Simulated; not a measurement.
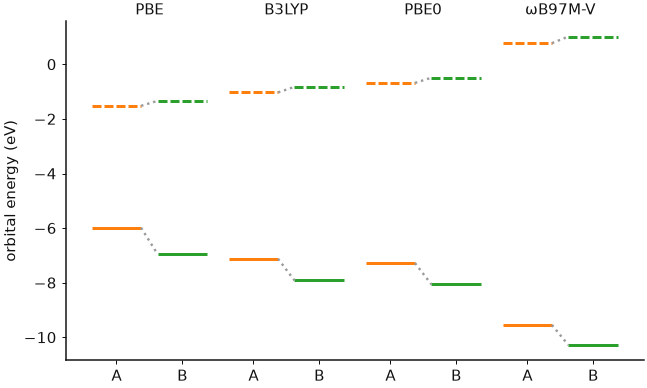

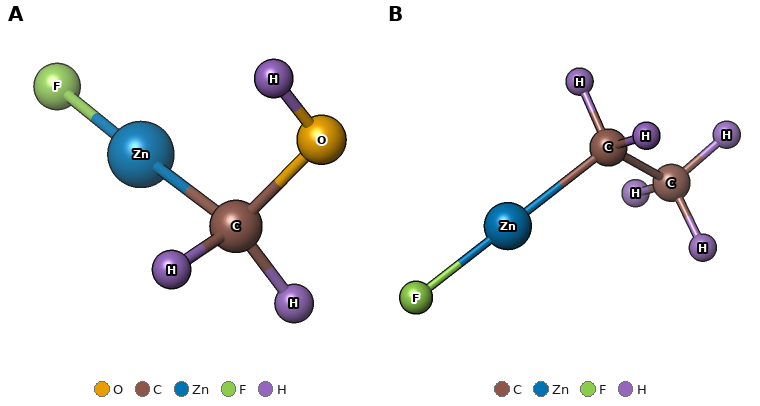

One change: A, CH₃FOZn (SMILES O[CH2][Zn][F]), becomes B, C₂H₅FZn (SMILES C[CH2][Zn][F]). OH on C is replaced by CH₃. HOMO (solid) and LUMO (dashed) computed in def2-TZVPP at PBE0-D4/def2-TZVP geometries, both minima by their frequencies, gas phase. Empty levels above zero depend strongly on the basis.

### What does the change do to HOMO and LUMO?

PBE: the HOMO falls by 0.97 eV, the LUMO rises by 0.18 eV, and the separation goes from 4.47 to 5.61 eV. B3LYP: the HOMO falls by 0.79 eV, the LUMO rises by 0.20 eV, and the separation goes from 6.09 to 7.09 eV. PBE0: the HOMO falls by 0.78 eV, the LUMO rises by 0.19 eV, and the separation goes from 6.60 to 7.57 eV. ωB97M-V: the HOMO falls by 0.74 eV, the LUMO rises by 0.24 eV, and the separation goes from 10.32 to 11.30 eV.

### Do the functionals agree on the effect?

They agree on the direction for both levels; the HOMO shift lies between −0.97 and −0.74 eV and the LUMO shift between 0.18 and 0.24 eV, while the separations themselves differ by up to 5.9 eV between functionals.

Known limits of this run: one conformer of each flexible molecule.
